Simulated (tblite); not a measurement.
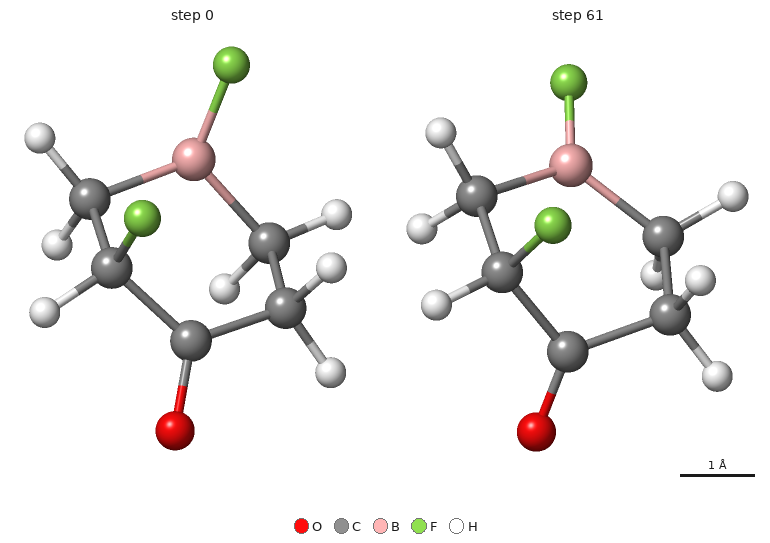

The structure of C5H7BF2O before (left) and after (right) a relaxation, at one scale.

The picture is a ball-and-stick view, seen at a tilt.

Computed with GFN2-xTB geometry optimisation, gas phase (tblite). 

**What changed between the two?**

After 61 geometry steps the energy has fallen by 86.4 kJ/mol. An F atom moves most after the best rigid fit: 1.49 Å. By element the largest moves are F 1.49 Å, O 0.72 Å, H 0.66 Å, C 0.26 Å, B 0.22 Å. Some distances before and after: B–F 1.447 → 1.319 Å, C–H 1.148 → 1.096 Å, C–O 1.248 → 1.202 Å, C–C 1.467 → 1.504 Å. Bond angles that change, for instance: C–C–B 105.4° → 114.1°, C–C–C 121.0° → 112.7°, C–B–C 115.1° → 121.0°. Groups turn about C–C by about 25°.

The GFN2-xTB geometry optimisation behind this (16 atoms in its input) took 0.61 s of wall time on one thread of Arm Neoverse N1, with a peak memory of 0.18 GiB. The host was shared with other jobs, which can slow a run.
